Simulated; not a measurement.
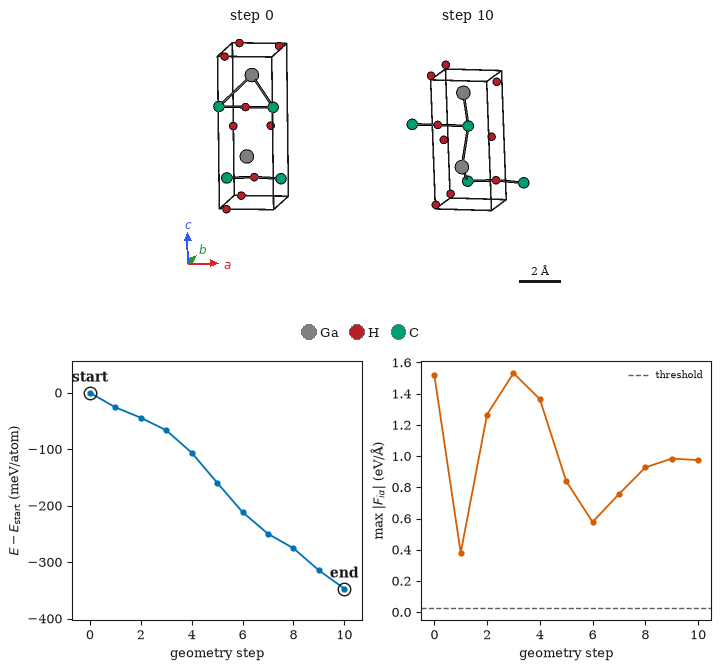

First and last geometry of a relaxation of solid GaH$_{3}$C (a generated structure, set up in P1) (coarse preliminary run), with the history of the run. A ball-and-stick model of the cell of the calculation, seen slightly off an axis.

All numbers below come from DFT PBE, scalar-relativistic, plane waves, PAW. Set-up: plane-wave cutoff 420 eV; k-point mesh 8 × 6 × 4; occupations gaussian; smearing width 0.2 eV; no spin polarisation; cell and atoms relaxed; force threshold 0.025 eV/Å; at most 60 steps.

Read the history and describe the run.

Answer. The run was cut off at its time limit before the relaxation converged, so the last structure is only a point on the way. The energy falls by 347 meV per atom in 10 geometry steps. Largest force component: 1.5 eV/Å at the start, 0.97 eV/Å at the end. Pressure: −0.62 GPa at the start and 1.66 GPa at the end. The largest moves relative to the cell, 1.28 Å, are those of H and C atoms. Largest moves by element: H 1.28 Å, C 1.27 Å, Ga 0.41 Å. Cell: a 2.707 → 2.798 Å (+3.3 %), b 4.174 → 4.135 Å (−1.0 %), c 7.703 → 6.585 Å (−14.5 %), α 93.9° → 98.1°, β 89.2° → 91.0°, γ 89.9° → 89.8°. Volume −13.2 %. Some distances before and after: C–Ga 2.792 → 2.005 Å, C–Ga 2.847 → 2.101 Å, C–Ga 2.603 → 1.974 Å, C–Ga 2.882 → 2.274 Å. New near contacts form: C–Ga (2.79 → 2.00 Å), C–Ga (2.85 → 2.10 Å), C–Ga (2.88 → 2.27 Å), C–Ga (2.89 → 2.30 Å). The space group stays P1 (No. 1). Cost: 4.9 min on 1 thread of Intel(R) Xeon(R) Platinum 8488C (Sapphire Rapids) (shared host), peak memory 0.53 GiB.
